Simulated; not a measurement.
## Geometry relaxation of CH$_{6}$ClPSi

The run: geometry relaxation of CH$_{6}$ClPSi, SMILES C[SiH](P)Cl. Method and program: RHF/def2-SVP.

Figures and captions count atoms from 1; the log counts them from 0 in places.

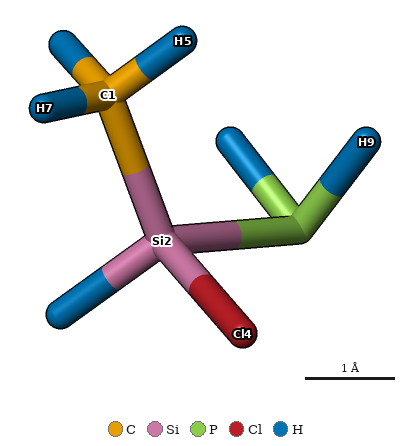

Figure 1. The structure as given in the input (stick view, seen at a tilt; atoms are numbered from 1 in the order of the input). Bond lengths as drawn: Cl–Si 2.09 Å, C–H 1.11 Å, C–Si 1.88 Å, H–P 1.44 Å, H–Si 1.50 Å and P–Si 2.28 Å.

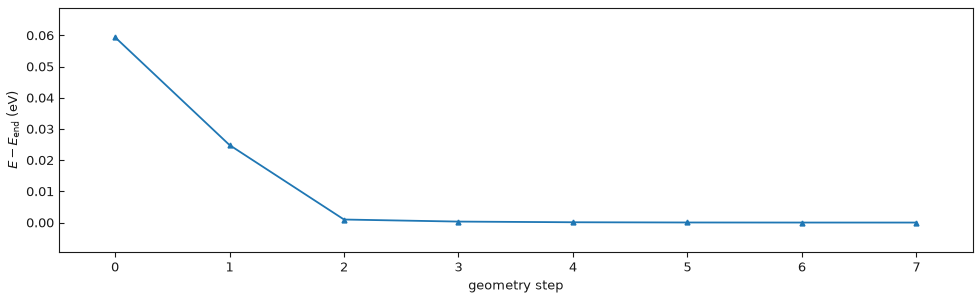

Figure 2. Progress of the relaxation, step by step (the first geometry is step 0 here and step 1 in the log).

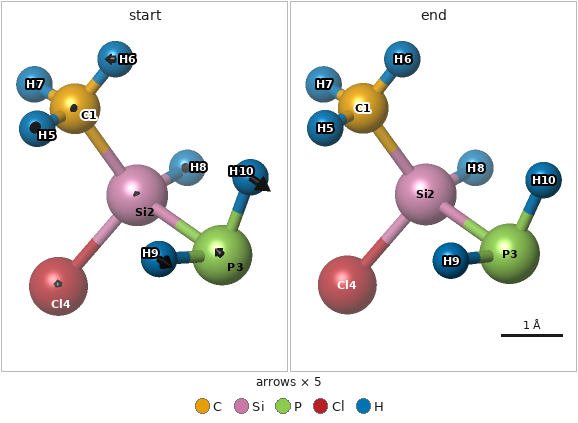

Figure 3. Before (left) and after (right) the relaxation, at one scale (ball-and-stick view, seen at a tilt). The black arrows give the displacements, magnified 5 times. After 7 geometry steps the energy has fallen by 0.059 eV. The largest force component goes from 0.88 to 0.0011 eV/Å. The largest move after the best rigid fit is that of H10, 0.083 Å. By element the largest moves are H 0.083 Å, P 0.035 Å, Cl 0.024 Å, C 0.021 Å, Si 0.016 Å. Among the contacts that change: P3–H10 1.445 → 1.415 Å, P3–H9 1.442 → 1.413 Å, Si2–H8 1.504 → 1.476 Å, C1–H5 1.108 → 1.091 Å. Among the angles that change: Si2–P3–H9 92.0° → 95.8°, Si2–P3–H10 91.8° → 95.3°, H9–P3–H10 92.6° → 95.8°. (Atoms are counted from 1 in the order of the input.)

The input and output of the run follow.

## Input file
```yaml
crystal:
  periodic: [false, false, false]
  atoms:
    - { symbol: C, position_ang: [-0.913566, 0.960573, 0.255064] }
    - { symbol: Si, position_ang: [-0.121161, -0.464099, -0.683266] }
    - { symbol: P, position_ang: [1.89957, -1.146108, 0.114966] }
    - { symbol: Cl, position_ang: [-1.391081, -2.125708, -0.581899] }
    - { symbol: H, position_ang: [-1.057686, 0.69977, 1.322755] }
    - { symbol: H, position_ang: [-0.26652, 1.860224, 0.196565] }
    - { symbol: H, position_ang: [-1.90175, 1.209966, -0.182309] }
    - { symbol: H, position_ang: [0.050933, -0.106829, -2.133977] }
    - { symbol: H, position_ang: [1.416496, -1.155591, 1.473818] }
    - { symbol: H, position_ang: [2.367765, 0.216601, 0.221283] }
basis:
  gaussian: { orbitals: def2-SVP }
hamiltonian:
  xc: hf
output:
  forces: true
relax:
  f_tol: 0.003
  max_steps: 120
```

Launch command:
```bash
dft run input.yaml --threads 1 --pin off --max-ram 2560MiB --backend cpu --events-out ev --progress --plain --runs-dir out
```

## What the program printed
```
The last accepted step is kept in [file] (removed where the run ends without a failure and the disk answers)
Engine: dft, aarch64-unknown-linux-gnu
Functional definition: HF
  exchange = exact_x
  correlation = 0
1015 factors; integrals over basis functions are off by at most 3.6e-4 eV
mean field evaluation 1: about -30753.0123 eV, gradient 2.3e1 eV
mean field evaluation 2: about -30753.0385 eV, gradient 2.3e1 eV
mean field evaluation 4: about -30754.9443 eV, gradient 2.4e0 eV
mean field evaluation 8: about -30754.9744 eV, gradient 1.1e-1 eV
mean field -30754.97452545 eV, -1130.2244673400 hartree, gradient 2.6e-5 eV, S^2 0.000000; 0 other end points of the search recorded, 0 dependent functions left out
the calculation of the forces begins
reference -30754.97452545 eV, -1130.2244673400 hartree; 29, 29 occupied and 69, 69 virtual orbitals, 1015 factors
relax step   1: F+E_penalty+E_count = -30754.97452545 eV  Δ(F+E_penalty+E_count) = +0.000e0 eV  max|allowed force component| = 8.795e-1 eV/Å  Δτ_max = 0.0000 Å  (32 SCF iters, accepted)
these checks for a lower state are left out or cut short: starts, cluster_reference, orbital_swaps, neighbouring_geometries, increment
1015 factors; integrals over basis functions are off by at most 3.3e-4 eV
mean field evaluation 16: about -30755.0091 eV, gradient 9.6e-5 eV
mean field -30755.00909526 eV, -1130.2257377568 hartree, gradient 2.2e-5 eV, S^2 0.000000; 0 other end points of the search recorded, 0 dependent functions left out
the calculation of the forces begins
reference -30755.00909526 eV, -1130.2257377568 hartree; 29, 29 occupied and 69, 69 virtual orbitals, 1015 factors
relax step   2: F+E_penalty+E_count = -30755.00909526 eV  Δ(F+E_penalty+E_count) = -3.457e-2 eV  max|allowed force component| = 3.709e-1 eV/Å  Δτ_max = 0.0778 Å  (30 SCF iters, accepted)
these checks for a lower state are left out or cut short: starts, cluster_reference, orbital_swaps, neighbouring_geometries, increment
1015 factors; integrals over basis functions are off by at most 3.3e-4 eV
mean field -30755.03297195 eV, -1130.2266152092 hartree, gradient 2.2e-5 eV, S^2 0.000000; 0 other end points of the search recorded, 0 dependent functions left out
the calculation of the forces begins
reference -30755.03297195 eV, -1130.2266152092 hartree; 29, 29 occupied and 69, 69 virtual orbitals, 1015 factors
relax step   3: F+E_penalty+E_count = -30755.03297195 eV  Δ(F+E_penalty+E_count) = -2.388e-2 eV  max|allowed force component| = 6.690e-2 eV/Å  Δτ_max = 0.0477 Å  (31 SCF iters, accepted)
these checks for a lower state are left out or cut short: starts, cluster_reference, orbital_swaps, neighbouring_geometries, increment
1015 factors; integrals over basis functions are off by at most 3.3e-4 eV
mean field evaluation 32: about -30755.0336 eV, gradient 1.2e-5 eV
mean field -30755.03363456 eV, -1130.2266395594 hartree, gradient 1.2e-5 eV, S^2 0.000000; 0 other end points of the search recorded, 0 dependent functions left out
the calculation of the forces begins
reference -30755.03363456 eV, -1130.2266395594 hartree; 29, 29 occupied and 69, 69 virtual orbitals, 1015 factors
relax step   4: F+E_penalty+E_count = -30755.03363456 eV  Δ(F+E_penalty+E_count) = -6.626e-4 eV  max|allowed force component| = 2.871e-2 eV/Å  Δτ_max = 0.0062 Å  (24 SCF iters, accepted)
these checks for a lower state are left out or cut short: starts, cluster_reference, orbital_swaps, neighbouring_geometries, increment
1015 factors; integrals over basis functions are off by at most 3.2e-4 eV
mean field -30755.03385085 eV, -1130.2266475082 hartree, gradient 8.9e-6 eV, S^2 0.000000; 0 other end points of the search recorded, 0 dependent functions left out
the calculation of the forces begins
reference -30755.03385085 eV, -1130.2266475082 hartree; 29, 29 occupied and 69, 69 virtual orbitals, 1015 factors
relax step   5: F+E_penalty+E_count = -30755.03385085 eV  Δ(F+E_penalty+E_count) = -2.163e-4 eV  max|allowed force component| = 2.747e-2 eV/Å  Δτ_max = 0.0147 Å  (26 SCF iters, accepted)
these checks for a lower state are left out or cut short: starts, cluster_reference, orbital_swaps, neighbouring_geometries, increment
1015 factors; integrals over basis functions are off by at most 3.2e-4 eV
mean field -30755.03392401 eV, -1130.2266501966 hartree, gradient 2.0e-5 eV, S^2 0.000000; 0 other end points of the search recorded, 0 dependent functions left out
the calculation of the forces begins
reference -30755.03392401 eV, -1130.2266501966 hartree; 29, 29 occupied and 69, 69 virtual orbitals, 1015 factors
relax step   6: F+E_penalty+E_count = -30755.03392401 eV  Δ(F+E_penalty+E_count) = -7.316e-5 eV  max|allowed force component| = 1.240e-2 eV/Å  Δτ_max = 0.0081 Å  (24 SCF iters, accepted)
these checks for a lower state are left out or cut short: starts, cluster_reference, orbital_swaps, neighbouring_geometries, increment
1015 factors; integrals over basis functions are off by at most 3.2e-4 eV
mean field -30755.03394445 eV, -1130.2266509480 hartree, gradient 1.5e-5 eV, S^2 0.000000; 0 other end points of the search recorded, 0 dependent functions left out
the calculation of the forces begins
reference -30755.03394445 eV, -1130.2266509480 hartree; 29, 29 occupied and 69, 69 virtual orbitals, 1015 factors
relax step   7: F+E_penalty+E_count = -30755.03394445 eV  Δ(F+E_penalty+E_count) = -2.044e-5 eV  max|allowed force component| = 1.910e-3 eV/Å  Δτ_max = 0.0049 Å  (24 SCF iters, accepted)
these checks for a lower state are left out or cut short: starts, cluster_reference, orbital_swaps, neighbouring_geometries, increment
1015 factors; integrals over basis functions are off by at most 3.2e-4 eV
mean field -30755.03394780 eV, -1130.2266510708 hartree, gradient 7.0e-5 eV, S^2 0.000000; 0 other end points of the search recorded, 0 dependent functions left out
the calculation of the forces begins
reference -30755.03394780 eV, -1130.2266510708 hartree; 29, 29 occupied and 69, 69 virtual orbitals, 1015 factors
relax step   8: F+E_penalty+E_count = -30755.03394780 eV  Δ(F+E_penalty+E_count) = -3.343e-6 eV  max|allowed force component| = 1.087e-3 eV/Å  Δτ_max = 0.0032 Å  (22 SCF iters, accepted)
1015 factors; integrals over basis functions are off by at most 3.2e-4 eV
mean field evaluation 64: about -30755.0339 eV, gradient 1.1e-1 eV
mean field -30755.03394780 eV, -1130.2266510708 hartree, gradient 7.0e-5 eV, S^2 0.000000; 1 other end points of the search recorded, 0 dependent functions left out
the calculation of the forces begins
reference -30755.03394780 eV, -1130.2266510708 hartree; 29, 29 occupied and 69, 69 virtual orbitals, 1015 factors
Total energy: -30755.03394780 eV, -1130.2266510708 hartree
Atom 0 at    -0.933220     0.964322     0.248125 Å, force     0.000006     0.000011    -0.000738 eV/Å
Atom 1 at    -0.129382    -0.450359    -0.681972 Å, force     0.000100    -0.000124     0.000760 eV/Å
Atom 2 at     1.880218    -1.124052     0.134304 Å, force     0.000075     0.001087     0.000510 eV/Å
Atom 3 at    -1.398644    -2.103969    -0.587821 Å, force    -0.000556     0.000186    -0.000269 eV/Å
Atom 4 at    -1.089746     0.704335     1.296489 Å, force    -0.000179    -0.000283    -0.000494 eV/Å
Atom 5 at    -0.303230     1.856008     0.204743 Å, force    -0.000013    -0.000487    -0.000047 eV/Å
Atom 6 at    -1.902656     1.207038    -0.192423 Å, force     0.000426    -0.000032     0.000929 eV/Å
Atom 7 at     0.048657    -0.106128    -2.106651 Å, force     0.000287    -0.000135     0.000217 eV/Å
Atom 8 at     1.474583    -1.174243     1.487196 Å, force     0.000106     0.000558    -0.000874 eV/Å
Atom 9 at     2.436419     0.175847     0.201010 Å, force    -0.000253    -0.000781     0.000007 eV/Å
Dipole moment:     0.049920     0.522830     0.137092 e Å
```

## Trajectory as extended XYZ (Å, eV, eV/Å), 8 frames, from step=1 to step=8
```
10
Properties=species:S:1:pos:R:3:forces:R:3 step=1 energy=-30754.97453
C    -0.9136    0.9606    0.2551   -0.1303   0.2935   0.2346
Si   -0.1212   -0.4641   -0.6833    0.0070   0.0018  -0.5370
P     1.8996   -1.1461    0.1150   -0.2929   0.8795   0.7532
Cl   -1.3911   -2.1257   -0.5819    0.0465   0.1251  -0.0153
H    -1.0577    0.6998    1.3228    0.0579   0.1678  -0.5719
H    -0.2665    1.8602    0.1966   -0.3687  -0.4633   0.0470
H    -1.9018    1.2100   -0.1823    0.5304  -0.1312   0.2450
H     0.0509   -0.1068   -2.1340   -0.0994  -0.1195   0.4855
H     1.4165   -1.1556    1.4738    0.2732  -0.1699  -0.5068
H     2.3678    0.2166    0.2213   -0.0238  -0.5839  -0.1342
10
Properties=species:S:1:pos:R:3:forces:R:3 step=2 energy=-30755.00910
C    -0.9123    0.9504    0.2449   -0.1662   0.1015  -0.0384
Si   -0.1421   -0.4678   -0.7126   -0.0603   0.2361   0.2074
P     1.8687   -1.0890    0.1529    0.2494   0.0008   0.1631
Cl   -1.4290   -2.1083   -0.6126    0.0973   0.0125   0.0081
H    -1.0491    0.6910    1.2999    0.0283   0.0059  -0.1358
H    -0.2735    1.8397    0.1894   -0.0654  -0.1133   0.0016
H    -1.8918    1.2057   -0.1745    0.0927   0.0014   0.0685
H     0.0018   -0.1117   -2.1436    0.0940  -0.0737   0.1250
H     1.4727   -1.1808    1.5214   -0.0218   0.1004  -0.3709
H     2.4375    0.2197    0.2378   -0.2478  -0.2716  -0.0286
10
Properties=species:S:1:pos:R:3:forces:R:3 step=3 energy=-30755.03297
C    -0.9259    0.9613    0.2468    0.0025   0.0129  -0.0067
Si   -0.1303   -0.4570   -0.6895   -0.0021   0.0669   0.0288
P     1.8840   -1.1126    0.1362   -0.0325   0.0157   0.0146
Cl   -1.4008   -2.1074   -0.5899    0.0008  -0.0229   0.0037
H    -1.0699    0.7036    1.2982    0.0018  -0.0033  -0.0220
H    -0.2913    1.8503    0.1961   -0.0144  -0.0170   0.0000
H    -1.9003    1.2115   -0.1801    0.0260  -0.0207  -0.0012
H     0.0406   -0.1141   -2.1160    0.0076  -0.0041   0.0156
H     1.4582   -1.1849    1.4847    0.0358   0.0275  -0.0544
H     2.4187    0.1981    0.2164   -0.0256  -0.0550   0.0214
10
Properties=species:S:1:pos:R:3:forces:R:3 step=4 energy=-30755.03363
C    -0.9270    0.9633    0.2467    0.0081  -0.0089  -0.0047
Si   -0.1305   -0.4545   -0.6874    0.0051   0.0287   0.0216
P     1.8824   -1.1156    0.1334   -0.0204  -0.0038  -0.0109
Cl   -1.3974   -2.1086   -0.5866   -0.0033  -0.0057  -0.0003
H    -1.0729    0.7046    1.2970   -0.0032  -0.0019  -0.0014
H    -0.2940    1.8527    0.1972   -0.0028  -0.0018  -0.0024
H    -1.9001    1.2103   -0.1829   -0.0006  -0.0064  -0.0067
H     0.0433   -0.1122   -2.1129   -0.0012  -0.0005  -0.0023
H     1.4622   -1.1837    1.4810    0.0082   0.0013   0.0034
H     2.4170    0.1923    0.2174    0.0102  -0.0009   0.0037
10
Properties=species:S:1:pos:R:3:forces:R:3 step=5 energy=-30755.03385
C    -0.9299    0.9636    0.2470    0.0010  -0.0017   0.0002
Si   -0.1288   -0.4513   -0.6848   -0.0275  -0.0070  -0.0011
P     1.8807   -1.1195    0.1334    0.0051  -0.0071   0.0042
Cl   -1.3986   -2.1052   -0.5862    0.0114   0.0084  -0.0024
H    -1.0791    0.7038    1.2963   -0.0018   0.0007   0.0061
H    -0.2994    1.8544    0.1992    0.0015   0.0097   0.0017
H    -1.9023    1.2070   -0.1863   -0.0001  -0.0032  -0.0062
H     0.0461   -0.1088   -2.1101    0.0015   0.0001  -0.0025
H     1.4670   -1.1791    1.4835    0.0033  -0.0022   0.0017
H     2.4272    0.1838    0.2111    0.0056   0.0022  -0.0018
10
Properties=species:S:1:pos:R:3:forces:R:3 step=6 energy=-30755.03392
C    -0.9319    0.9645    0.2472   -0.0002   0.0000   0.0032
Si   -0.1290   -0.4500   -0.6833   -0.0124  -0.0111  -0.0035
P     1.8805   -1.1219    0.1334    0.0049  -0.0015   0.0018
Cl   -1.3979   -2.1043   -0.5862    0.0049   0.0054  -0.0013
H    -1.0840    0.7046    1.2962   -0.0007   0.0019   0.0026
H    -0.3025    1.8564    0.2010    0.0002   0.0044   0.0013
H    -1.9033    1.2063   -0.1893   -0.0003  -0.0003  -0.0032
H     0.0471   -0.1074   -2.1085    0.0012   0.0012  -0.0003
H     1.4713   -1.1785    1.4849    0.0000  -0.0009   0.0011
H     2.4327    0.1792    0.2074    0.0024   0.0009  -0.0017
10
Properties=species:S:1:pos:R:3:forces:R:3 step=7 energy=-30755.03394
C    -0.9328    0.9645    0.2478    0.0003  -0.0015  -0.0004
Si   -0.1294   -0.4503   -0.6825   -0.0019  -0.0007   0.0005
P     1.8804   -1.1232    0.1340    0.0005  -0.0003   0.0000
Cl   -1.3981   -2.1044   -0.5874    0.0002   0.0014   0.0001
H    -1.0875    0.7048    1.2965   -0.0007   0.0002   0.0002
H    -0.3031    1.8563    0.2032    0.0003   0.0004  -0.0001
H    -1.9030    1.2069   -0.1912    0.0004  -0.0005  -0.0001
H     0.0479   -0.1067   -2.1074    0.0006   0.0006   0.0001
H     1.4733   -1.1762    1.4863    0.0003   0.0004   0.0001
H     2.4352    0.1771    0.2037    0.0000  -0.0001  -0.0004
10
Properties=species:S:1:pos:R:3:forces:R:3 step=8 energy=-30755.03395
C    -0.9332    0.9643    0.2481    0.0000   0.0000  -0.0007
Si   -0.1294   -0.4504   -0.6820    0.0001  -0.0001   0.0008
P     1.8802   -1.1241    0.1343    0.0001   0.0011   0.0005
Cl   -1.3986   -2.1040   -0.5878   -0.0006   0.0002  -0.0003
H    -1.0897    0.7043    1.2965   -0.0002  -0.0003  -0.0005
H    -0.3032    1.8560    0.2047    0.0000  -0.0005   0.0000
H    -1.9027    1.2070   -0.1924    0.0004   0.0000   0.0009
H     0.0487   -0.1061   -2.1067    0.0003  -0.0001   0.0002
H     1.4746   -1.1742    1.4872    0.0001   0.0006  -0.0009
H     2.4364    0.1758    0.2010   -0.0003  -0.0008   0.0000
```

## Summary

| quantity | value |
| --- | --- |
| outcome | converged |
| total energy | −30755.0339 eV |
| mean-field energy | −30755.0339 eV |
| largest force (length of the vector) at the end | 0.001 eV/Å |
| hardware | 1 thread of Arm Neoverse V2, 112 GiB of memory available, shared host |
| wall time | 18 s |
| peak memory | 0.18 GiB |
